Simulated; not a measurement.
A series of calculations on HF and related structures

Part 1: Relaxation

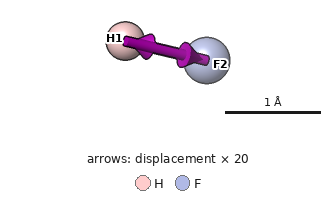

A relaxation of HF. The starting structure is drawn; purple arrows show the displacements, 20 times their true length. The two geometries are superimposed by the best rigid fit.

Style: ball-and-stick. Shown at a tilt.

It is one of the separated products of a reaction.

These are results of an electronic-structure code, RKS PBE0-D4/def2-TZVP, not measurements. Settings: force threshold 0.005 eV/Å; at most 200 steps.

What happened in the run?

The energy falls by 5.28 kcal/mol in 5 geometry steps. Largest force component: 3.4 eV/Å at the start, under 0.0001 eV/Å at the end. The largest moves after the best rigid fit, 0.049 Å, are those of H1 and F2. Largest moves by element: H 0.049 Å, F 0.049 Å. Among the contacts that change: H1–F2 1.017 → 0.920 Å.

Part 2: Relaxation

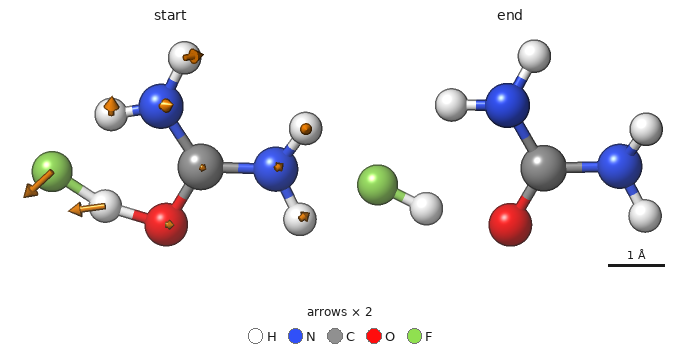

The structure of CH₅FN₂O (started from a transition state, displaced along its imaginary mode) before (left) and after (right) a relaxation, at one scale. The orange arrows give the displacements, 2 times their true length.

The picture is a ball-and-stick view, seen from a free direction.

Method: RKS PBE0-D4/def2-TZVP.

The input:
```yaml
crystal:
  periodic: [false, false, false]
  atoms:
    - {symbol: H, position_ang: [1.023189, -1.076323, 0.407283]}
    - {symbol: N, position_ang: [1.000335, -0.245681, 0.024144]}
    - {symbol: C, position_ang: [-0.244186, 0.207133, -0.052841]}
    - {symbol: N, position_ang: [-0.550237, 1.414591, -0.549494]}
    - {symbol: O, position_ang: [-1.174341, -0.533085, 0.377888]}
    - {symbol: H, position_ang: [-0.625469, -1.457218, 0.750169]}
    - {symbol: F, position_ang: [0.187800, -2.207096, 1.012654]}
    - {symbol: H, position_ang: [1.795024, 0.292893, -0.271875]}
    - {symbol: H, position_ang: [0.115695, 1.985747, -1.035805]}
    - {symbol: H, position_ang: [-1.527910, 1.619039, -0.662220]}
basis:
  gaussian: {orbitals: def2-TZVP}
hamiltonian: {xc: pbe0, dispersion: d4}
relax: {f_tol: 0.005, max_steps: 200}
```

Summarise the run.

Over 14 geometry steps the energy falls by 19.1 kcal/mol. Largest force component: 7.1 eV/Å at the start, 0.0026 eV/Å at the end. The largest move after the best rigid fit is that of F7, 0.38 Å. Largest moves by element: F 0.38 Å, H 0.35 Å, N 0.17 Å, O 0.08 Å, C 0.06 Å. Among the contacts that change: O5–H6 1.137 → 1.530 Å, H6–F7 1.137 → 0.970 Å, H1–N2 0.915 → 1.011 Å, C3–O5 1.264 → 1.233 Å. Bonds break: O5–H6 (1.14 → 1.53 Å). Bond angles that change, for instance: H1–N2–H8 126.2° → 118.1°, N2–C3–N4 122.9° → 116.7°, H1–N2–C3 111.0° → 115.6°. The run took about 2.1 core-minutes on a shared host.

Part 3: Reaction

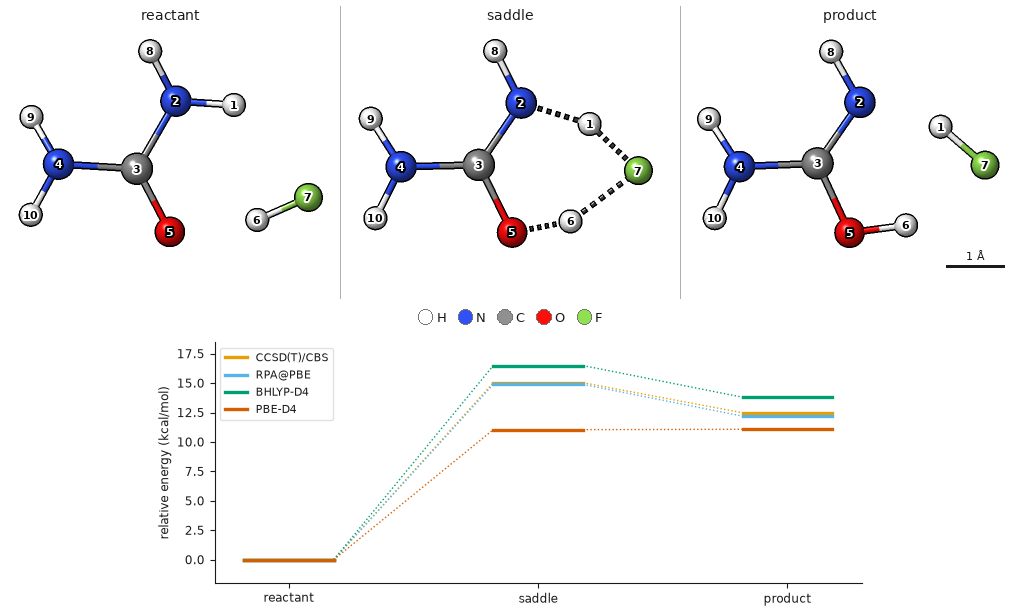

A reaction step of CH5FN2O, with its energy diagram. The picture is a ball-and-stick view, seen face on. Dashed sticks mark bonds that form or break.

Stationary points at PBE0-D4/def2-TZVP, single-point energies with CCSD(T)/CBS, RPA@PBE, BHLYP-D4, PBE-D4 (def2-TZVPP where no basis is named). The energies are electronic, without zero-point or thermal terms, and both ends are the minima reached downhill from the saddle, with any fragments still in contact. CCSD(T)/CBS stands for a frozen-core estimate: MP2 correlation extrapolated from def2-TZVPP and def2-QZVPP, CCSD(T) minus MP2 from the smaller set.

What happens, and what does it cost?

From the reactant over the saddle to the product, bonds form: H1–F7 (2.06 → 1.17 → 1.02 Å), O5–H6 (1.53 → 1.03 → 0.99 Å). Bonds break: H1–N2 (1.01 → 1.24 → 1.46 Å), H6–F7 (0.97 → 1.47 → 1.72 Å). The saddle has one imaginary mode, 622i cm⁻¹. With CCSD(T)/CBS the barrier is 15.0 kcal/mol from the reactant and 2.6 kcal/mol from the product, and the product lies 12.5 kcal/mol above the reactant.

```tsv
level	barrier from the reactant (kcal/mol)	barrier from the product (kcal/mol)	the product less the reactant (kcal/mol)
CCSD(T)/CBS	15.0	2.6	12.5
RPA@PBE	14.9	2.7	12.2
BHLYP-D4	16.5	2.7	13.8
PBE-D4	11.0	0.0	11.1
```

Against CCSD(T)/CBS, RPA@PBE comes closest on the barrier from the reactant (−0.1 kcal/mol) and PBE-D4 misses most (−4.0 kcal/mol).
